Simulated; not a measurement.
## Electronic structure of C15H15Br3N3V (fac-VBr3(py)3) (triplet) in real space

Input

```
crystal:
  periodic: [false, false, false]
  atoms:
    - {symbol: V, position_ang: [0.941091, 1.105882, 1.333919]}
    - {symbol: Br, position_ang: [0.484417, 0.791299, 3.708927]}
    - {symbol: N, position_ang: [0.902148, 1.007765, -0.822124]}
    - {symbol: C, position_ang: [0.122067, 0.141037, -1.511809]}
    - {symbol: C, position_ang: [0.091712, 0.094148, -2.907818]}
    - {symbol: C, position_ang: [0.902242, 0.980513, -3.634223]}
    - {symbol: C, position_ang: [1.712183, 1.877370, -2.923052]}
    - {symbol: C, position_ang: [1.688352, 1.864794, -1.524204]}
    - {symbol: H, position_ang: [-0.498679, -0.539031, -0.910678]}
    - {symbol: H, position_ang: [-0.562487, -0.631407, -3.412208]}
    - {symbol: H, position_ang: [0.901902, 0.971282, -4.734755]}
    - {symbol: H, position_ang: [2.366756, 2.592790, -3.441229]}
    - {symbol: H, position_ang: [2.303663, 2.548995, -0.922234]}
    - {symbol: Br, position_ang: [3.390410, 1.182990, 1.365477]}
    - {symbol: N, position_ang: [-1.277749, 1.092528, 1.021384]}
    - {symbol: C, position_ang: [-2.109953, 0.243532, 1.664136]}
    - {symbol: C, position_ang: [-3.491111, 0.211750, 1.440533]}
    - {symbol: C, position_ang: [-4.050588, 1.103573, 0.515151]}
    - {symbol: C, position_ang: [-3.194108, 1.996088, -0.143989]}
    - {symbol: C, position_ang: [-1.823611, 1.958924, 0.134354]}
    - {symbol: H, position_ang: [-1.646381, -0.409583, 2.415988]}
    - {symbol: H, position_ang: [-4.113230, -0.500710, 2.001329]}
    - {symbol: H, position_ang: [-5.134022, 1.110787, 0.320799]}
    - {symbol: H, position_ang: [-3.576808, 2.730779, -0.867216]}
    - {symbol: H, position_ang: [-1.123910, 2.669476, -0.330346]}
    - {symbol: Br, position_ang: [0.800335, 3.559747, 1.281520]}
    - {symbol: N, position_ang: [1.188289, -1.118427, 1.154374]}
    - {symbol: C, position_ang: [2.037240, -1.595962, 0.211242]}
    - {symbol: C, position_ang: [2.273014, -2.960624, 0.019327]}
    - {symbol: C, position_ang: [1.616912, -3.890415, 0.838454]}
    - {symbol: C, position_ang: [0.759824, -3.402043, 1.833156]}
    - {symbol: C, position_ang: [0.579552, -2.019635, 1.957981]}
    - {symbol: H, position_ang: [2.573464, -0.840983, -0.380107]}
    - {symbol: H, position_ang: [2.978422, -3.280225, -0.761329]}
    - {symbol: H, position_ang: [1.784009, -4.971248, 0.714700]}
    - {symbol: H, position_ang: [0.238122, -4.078393, 2.525849]}
    - {symbol: H, position_ang: [-0.033481, -1.597352, 2.768707]}
basis:
  gaussian: {orbitals: def2-TZVP, fitting: {mean_field: def2-universal-jkfit}, initial_orbitals: start.molden}
magnetization: {spin_polarized: true, initial_magnetization: 2}
hamiltonian: {xc: pbe0, dispersion: d4}
scf: {omitted_lower_state_checks: [starts]}
output: {orbitals: {seedname: orbitals}}
```

Launched as:

```sh
dft run in.yaml --threads 2 --pin off --events-out ev --progress --plain --max-ram 32768MiB --backend cuda --devices 0, --max-vram 18GiB
```

Geometry: PBE-D4/def2-SVP.

These are results of an electronic-structure code, UKS PBE0-D4/def2-TZVP, not measurements.

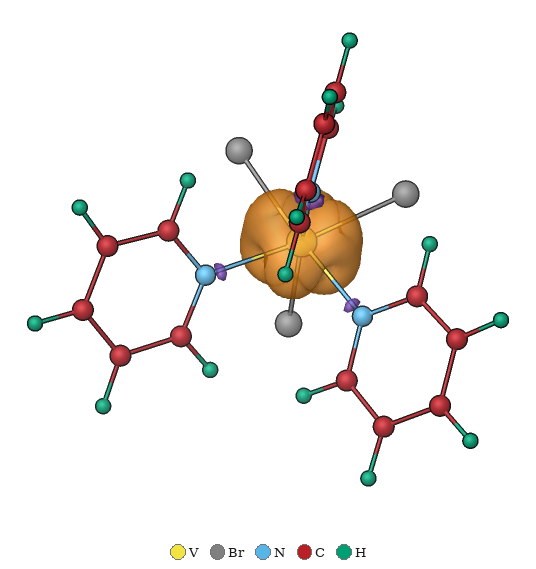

Figure 1. Isosurfaces of the spin density (α minus β) at +0.04 (orange) and −0.04 e/Å³ (purple), seen at a tilt.

Question: Describe the spin distribution.

Answer: The unpaired spin (2 electrons) lies mostly on V1 (about 1.9), in electrons by Hirshfeld's partition.

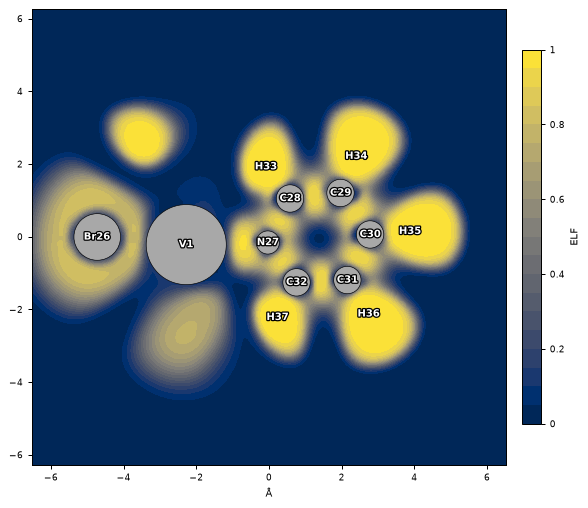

Figure 2. ELF on the plane of atoms C28, C29 and C30. Grey discs cover the atomic cores.

Question: Read the bonding off the picture.

Answer: The plane passes through V, Br, N, C and H nuclei.
C–N (1.36 Å): the ELF peaks at about 0.90 between the atoms, as expected for localised, covalent bonding.
C–C (1.40 Å): the ELF peaks at about 0.95 between the atoms, as expected for a covalent bond.
V–Br (2.46 Å): the ELF peaks at about 0.80 in the valence shell of Br, 1.1 Å from its nucleus, and is about 0.55 at the midpoint.
C–H (1.10 Å): the ELF climbs to about 1 towards the hydrogen, as it does in any bond to H: an ordinary covalent bond to hydrogen.
V–N (2.25 Å): the ELF peaks at about 0.95 in the valence shell of N, 0.7 Å from its nucleus, and is about 0.25 at the midpoint.

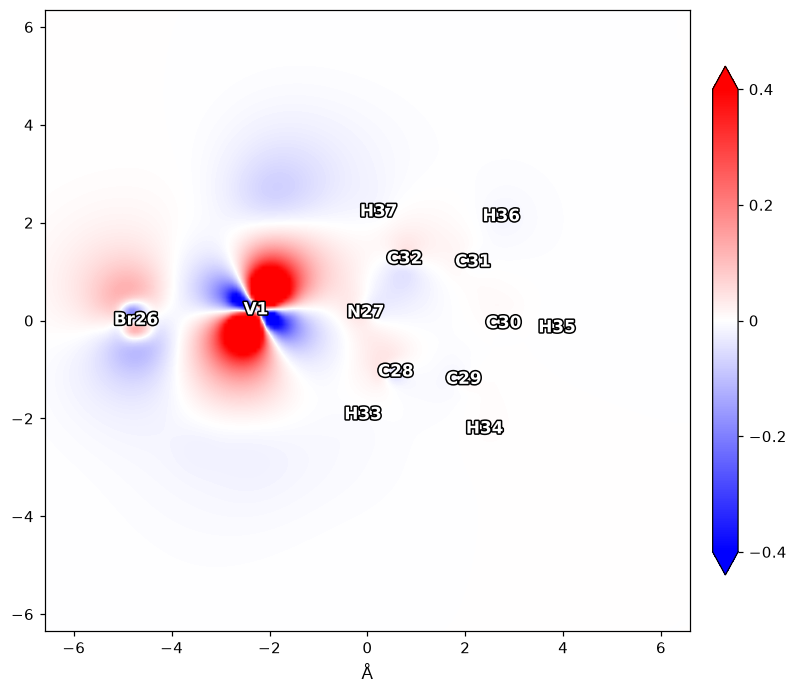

Figure 3. The LUMO (α) on the plane of atoms C29, C30 and H35 (values in Å⁻³ᐟ²; the overall sign is arbitrary).

Question: What is the character of this orbital?

Answer: By Hirshfeld shares it lies mainly on V1 (about 75 %) and Br2 (about 10 %). Its energy is −2.46 eV.

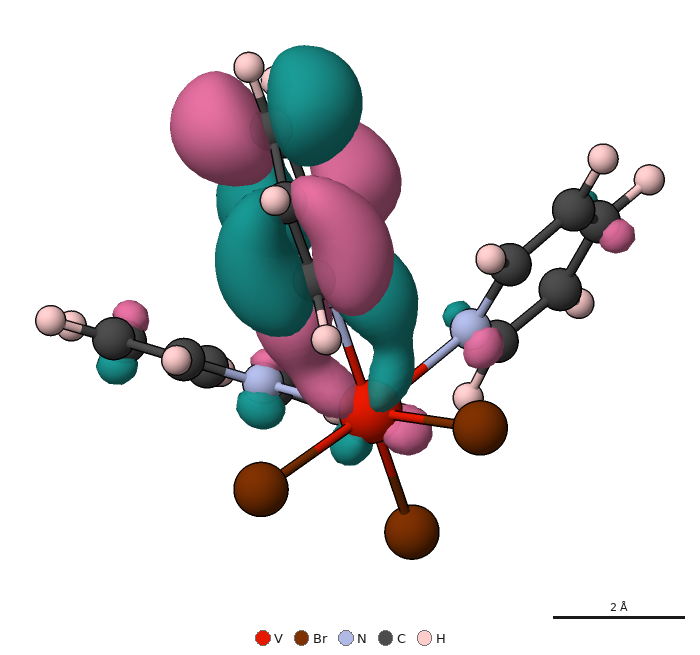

Figure 4. The LUMO (β) at ±0.1 Å⁻³ᐟ² (teal and pink are the two phases), seen at an oblique angle.

Question: Describe this orbital and give its energy.

Answer: Its weight (Hirshfeld) is mainly on C6 (about 20 %), N3 (about 15 %), C4 (about 10 %), C8 (about 10 %), C7 (about 10 %) and V1 (about 5 %). Its energy is −2.24 eV.

Cost: the PBE0-D4/def2-TZVP single point behind this (37 atoms in its input) took 21 s (wall time) on one NVIDIA H100 GPU, with 2 threads of AMD EPYC 7R13. The host and GPU were shared, so the time is rough. The program was a development build.
